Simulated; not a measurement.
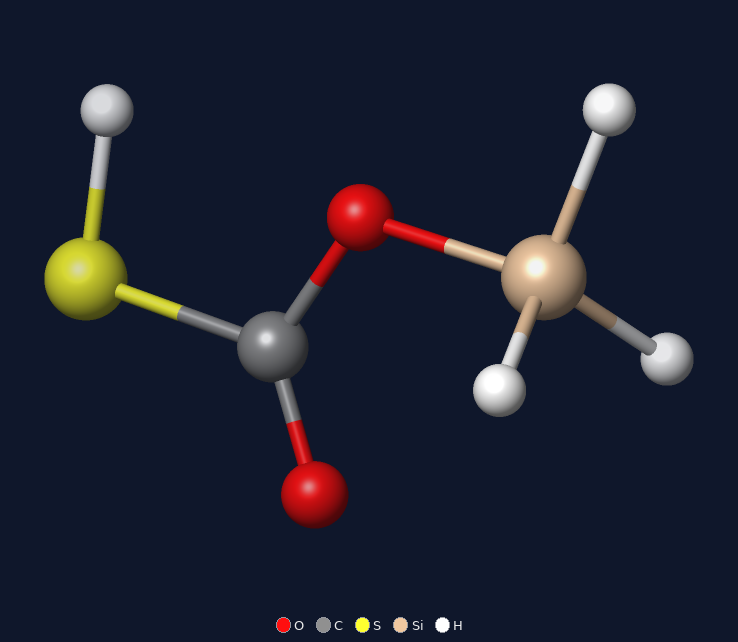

The picture comes from a calculation with the program.

Ball-and-stick drawing of a structure. Every bond is drawn as one stick, whatever its order.

Question: What is the molecular formula?

Answer: CH4O2SSi, 9 atoms: 1 carbon, 4 hydrogen, 2 oxygen, 1 sulfur and 1 silicon.

Question: Count the bonded pairs by element.

Answer: 3 Si–H, 2 C–O, 1 C–S, 1 O–Si, 1 S–H.

Question: What is its SMILES?

Answer: O=C(S)O[SiH3]

Question: Describe its rings.

Answer: It has no ring.

Question: How many atoms are distinct by symmetry?

Answer: 8: 1 O, 1 C, 1 S, 1 O, 1 Si, 1 H, 2 H, 1 H.

Timing: a run of the calculation behind this (9 atoms in its input) needed 8.5 s on 4 threads of Arm Neoverse V2. The host was shared with other jobs. The program was a development build.
